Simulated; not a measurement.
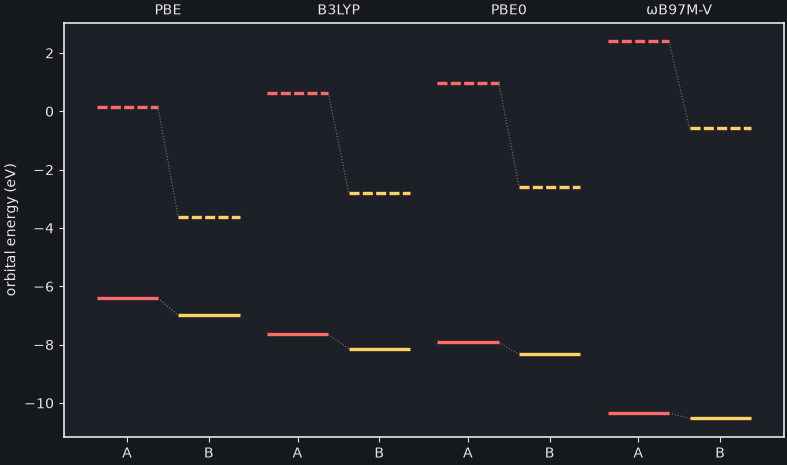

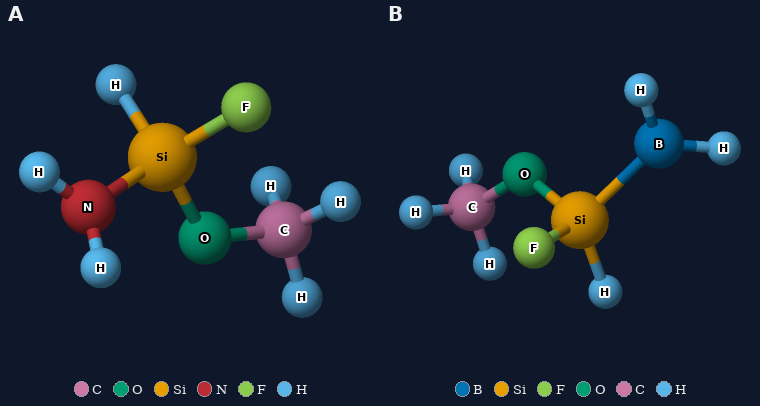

One change: A, CH₆FNOSi (SMILES CO[Si@@H](N)F), becomes B, CH₆BFOSi (SMILES B[Si@@H](F)OC). NH₂ on Si is replaced by BH₂. HOMO (solid) and LUMO (dashed) computed in def2-TZVPP at PBE0-D4/def2-TZVP geometries, both minima by their frequencies, gas phase. Empty levels above zero depend strongly on the basis.

Q: What does the change do to HOMO and LUMO?

A: PBE: the HOMO falls by 0.59 eV, the LUMO falls by 3.79 eV, and the separation goes from 6.56 to 3.36 eV. B3LYP: the HOMO falls by 0.49 eV, the LUMO falls by 3.43 eV, and the separation goes from 8.29 to 5.35 eV. PBE0: the HOMO falls by 0.41 eV, the LUMO falls by 3.58 eV, and the separation goes from 8.91 to 5.74 eV. ωB97M-V: the HOMO falls by 0.18 eV, the LUMO falls by 2.98 eV, and the separation goes from 12.74 to 9.94 eV.

Q: Do the functionals agree on the effect?

A: They agree on the direction for both levels; the HOMO shift lies between −0.59 and −0.18 eV and the LUMO shift between −3.79 and −2.98 eV, while the separations themselves differ by up to 6.6 eV between functionals.

Note: one conformer of each flexible molecule.
